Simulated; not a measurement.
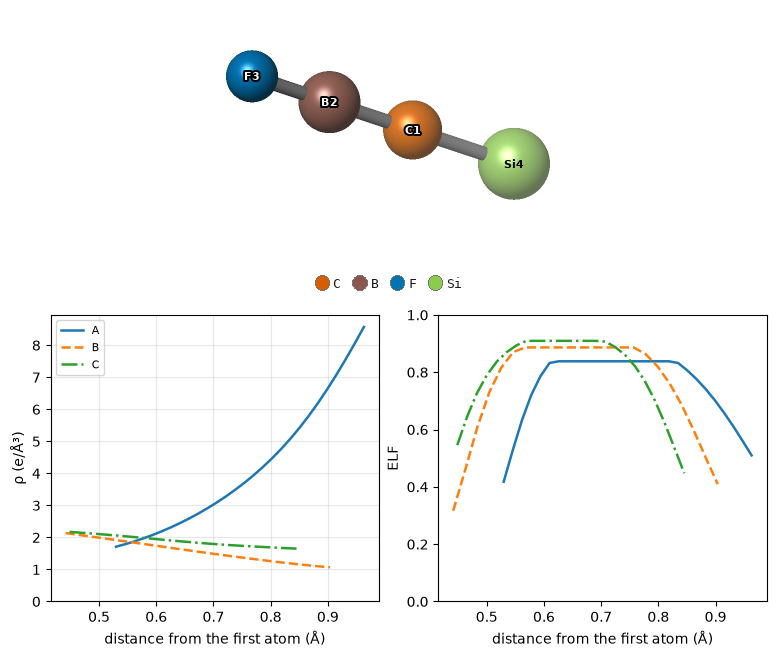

The picture shows: CBFSi (SMILES FB=C=[Si]). Electron density and ELF along straight lines between neighbouring atoms. The curves leave out the atomic cores. The structure is drawn too.

Geometry: r2SCAN-D4/def2-SVP.

Method: isolated molecule in a Gaussian basis; Kohn-Sham density functional theory, functional PBE0.

| atom | x (Å) | y (Å) | z (Å) |
| --- | --- | --- | --- |
| C | 0.0000 | 0.0000 | -0.5905 |
| B | 0.0000 | 0.0000 | 0.7893 |
| F | 0.0000 | 0.0000 | 2.0733 |
| Si | 0.0000 | 0.0000 | -2.2721 |

> Which curve belongs to which contact (B–F, C–B and C–Si)? The first atom named is at distance zero.

Curve A: B–F (1.28 Å): the density is about 2.5 e/Å³ at the midpoint; the ELF peaks at about 0.85 between the atoms (a polar covalent bond). Curve B: C–Si (1.68 Å): ρ is about 1.2 e/Å³ halfway; the ELF peaks at about 0.90 between the atoms; localised, covalent bonding. Curve C: C–B (1.38 Å): ρ at the midpoint is about 1.8 e/Å³; the ELF peaks at about 0.90 between the atoms, as expected for a covalent bond.

The run behind this (4 atoms in its input) needed 8.7 s of wall time on one thread of Intel Xeon at 2.5 GHz (Skylake/Cascade Lake). The command was `dft run input.yaml --threads 1 --pin off --max-ram 2610MiB --events-out events.jsonl --progress --plain --runs-dir runs`. The host was shared, and the program was a development build.
